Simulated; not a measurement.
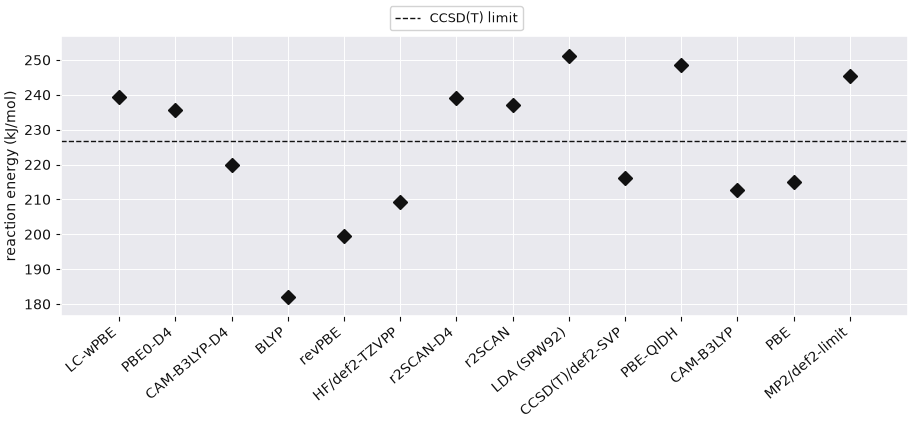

Electronic reaction energy of CH₆GeSe ([CH3][GeH2][SeH]) → CH₄Ge ([CH3][GeH]) [singlet] + H₂Se ([SeH2]) (SMILES in brackets) at several levels (functionals in def2-TZVPP unless a basis is named), isolated molecules at PBE0-D4 triple-zeta geometries, minima by their frequencies, no zero-point or thermal terms. The line is frozen-core CCSD(T) at the basis limit (MP2 extrapolated from triple and quadruple zeta, plus CCSD(T) less MP2 in a smaller set). PBE-QIDH holds a correlation term that converges slowly with the basis, so part of the distance to the limit is basis error. No dispersion term is added to LC-wPBE, BLYP, revPBE, r2SCAN, PBE-QIDH, CAM-B3LYP and PBE. The distance of CCSD(T)/def2-SVP to the limit includes basis error. The limit lies 4.6 kJ/mol from CCSD(T)/def2-TZVPP, so the line itself is uncertain by a part of that.

**What range do the values span, the line included?**

From 182.1 kJ/mol (BLYP) to 251.2 kJ/mol (LDA (SPW92)).

**Which level comes closest to the line (CCSD(T) limit), and which misses most?**

Closest CAM-B3LYP-D4 (219.9 kJ/mol), against 226.8 kJ/mol; farthest BLYP (182.1 kJ/mol).

Note: no scalar relativity up to krypton; outer-core shells are correlated without core-valence functions, which makes the correlated values less sure.
